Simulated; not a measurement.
This input was run:

```
crystal:
  lattice:
    - [5.7653832352, 0.0014953256, -0.0029694778]
    - [-0.0032400044, 5.9240479798, -0.0078147669]
    - [-0.0517600595, -0.0447573403, 8.9591818463]
  atoms:
    - { symbol: Pd, position: [0.0, 0.0, 0.0] }
    - { symbol: Pd, position: [0.5, 0.0, 0.5] }
    - { symbol: Pd, position: [0.5, 0.5, 0.0] }
    - { symbol: Pt, position: [0.0, 0.5, 0.5] }
    - { symbol: Se, position: [0.1115432996, 0.8791410906, 0.5831216293] }
    - { symbol: Se, position: [0.3896674068, 0.1205452914, 0.0825782488] }
    - { symbol: Se, position: [0.6127731889, 0.6191717009, 0.4175793506] }
    - { symbol: Se, position: [0.888147003, 0.3795359641, 0.9174615464] }
    - { symbol: Se, position: [0.8884567004, 0.1208589094, 0.4168783707] }
    - { symbol: Se, position: [0.6103325932, 0.8794547086, 0.9174217512] }
    - { symbol: Se, position: [0.3872268111, 0.3808282991, 0.5824206494] }
    - { symbol: Se, position: [0.111852997, 0.6204640359, 0.0825384536] }
basis:
  ecutwfc: 420
kpoints:
  mp_grid: { grid: [6, 6, 4] }
  band_path:
    path:
      - [[0.0, 0.0, 0.0], [0.0, -0.5, 0.0]]
      - [[-0.5, 0.0, 0.0], [0.0, 0.0, 0.0], [0.0, 0.0, -0.5]]
      - [[0.5, 0.5, -0.5], [0.0, 0.0, 0.0], [0.5, 0.0, -0.5]]
      - [[0.0, 0.5, -0.5], [0.0, 0.0, 0.0], [0.5, -0.5, 0.0]]
    npoints: 10
hamiltonian:
  xc: pbe
scf:
  occupations: { method: gaussian, width: 0.02 }
  n_extra_bands: 30
output:
  forces: true
  stress: true
  eigenvalues: true
  populations: true
  dos: { projected: true, de: 0.02, nscf_kmesh: { grid: [9, 9, 6] } }
  bader: false
  write_density: true
  write_potential: true
  elf: true
  volumetric_format: npy
```

Launched with:
```bash
dft run input.yaml --threads 4 --pin off --max-ram 8192MiB --backend cpu --events-out ev --progress --plain --runs-dir out
```

Predict the main features of the band structure. The path is Γ–X|Y–Γ–Z|R2–Γ–T2|U2–Γ–V2.

The material is gapped. The gap along this path is 0.89 eV and indirect, from the valence-band top between Y and Γ to the conduction-band bottom between Γ and V2; the smallest direct gap is 1.10 eV, between Y and Γ. Points of the k mesh off the path narrow it to 0.77 eV. The top valence band spans 1.0 eV and the lowest conduction band 0.6 eV. The direct gaps are 1.50 eV at Γ and 1.63 eV at V2.

The structure is an invented one, so it need not be a known or stable phase. Spin-orbit coupling is left out, which matters for Pt.

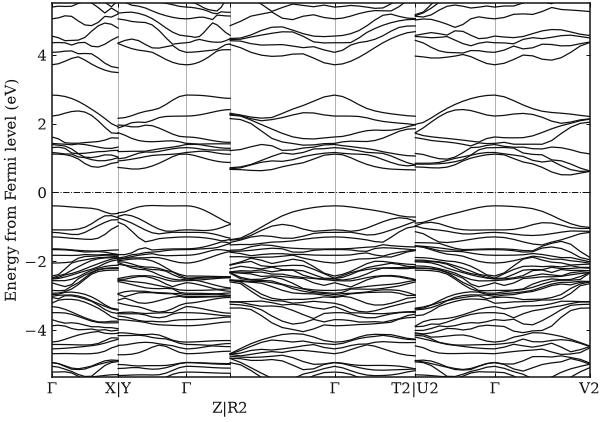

Band structure. Energies are counted from the Fermi level.

The PBE single point behind this (12 atoms in its input) took 4.2 min of wall time on 4 threads of Arm Neoverse V2, with a peak memory of 5 GiB. The host was shared, so the time is rough. The program was a development build.
